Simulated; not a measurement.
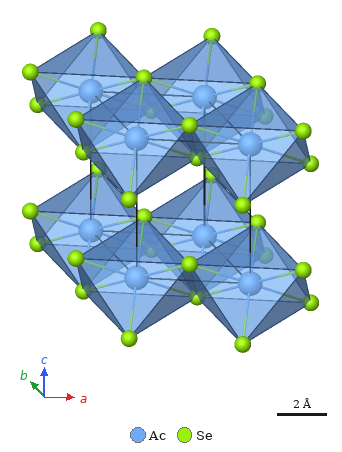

Starting structure of a crystal of AcSe$_{2}$ (built on the CdI2 type). The picture is a polyhedral view of the cell of the calculation, seen from a free direction.

Case: volume 40.648 Å^3/atom.

Theory: DFT PBE, scalar-relativistic, plane waves, PAW.

Input file:
```yaml
crystal:
  lattice:
    - [4.6918538976, 0.0, 0.0]
    - [-2.3459269488, 4.0632646661, 0.0]
    - [0.0, 0.0, 6.3964404992]
  atoms:
    - { symbol: Ac, position: [0.0, 0.0, 0.0] }
    - { symbol: Se, position: [0.3333333333, 0.6666666667, 0.2241679473] }
    - { symbol: Se, position: [0.6666666667, 0.3333333333, 0.7758320527] }
basis:
  ecutwfc: 600
  ecutrho_ratio: 5
kpoints:
  mp_grid: { grid: [8, 8, 6] }
hamiltonian:
  xc: pbe
scf:
  occupations: { method: gaussian, width: 0.05 }
output:
  forces: true
  stress: true
  eigenvalues: true
relax:
  f_tol: 0.04
  max_steps: 40
  cell: { stress_tol: 0.4, fix: [volume] }
```

Q: Predict the outcome.

A: The largest moves relative to the cell, 0.092 Å, are those of Se2 and Se3. Se3 goes along −c. Ac stays in place. The drawn cell changes at constant volume: a = b 4.692 → 4.755 Å (+1.4 %), c 6.396 → 6.227 Å (−2.7 %). Near-neighbour distances that change, for instance: Ac1–Se2 3.065 → 3.123 Å. The space group stays P-3m1 (No. 164). After 2 accepted moves (3 points after the start) the energy has fallen by 14.2 meV per atom. Largest force component: 0.31 eV/Å at the start, 0.03 eV/Å at the end. The pressure goes from 1.17 to −0.83 GPa. At 1 point the geometry stayed and the basis and grid were re-selected for the new cell (energy shift of less than 0.05 meV per atom at most each time).

Final geometry:

```xyz
3
Lattice="4.7554 0.0000 0.0000 -2.3777 4.1183 0.0000 0.0000 0.0000 6.2267" Properties=species:S:1:pos:R:3 pbc="T T T"
Ac   -2.3777    4.1183    0.0000
Se    0.0000    2.7455    1.4876
Se    2.3777    1.3728    4.7390
```

The end point in the same view:

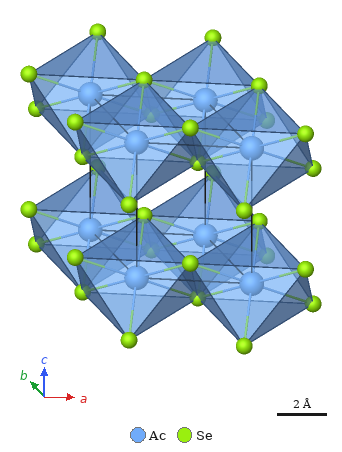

Timing: the PBE fixed-volume relaxation behind this (3 atoms in its input) took 47 s on 2 threads (processor not recorded). The program was a development build.
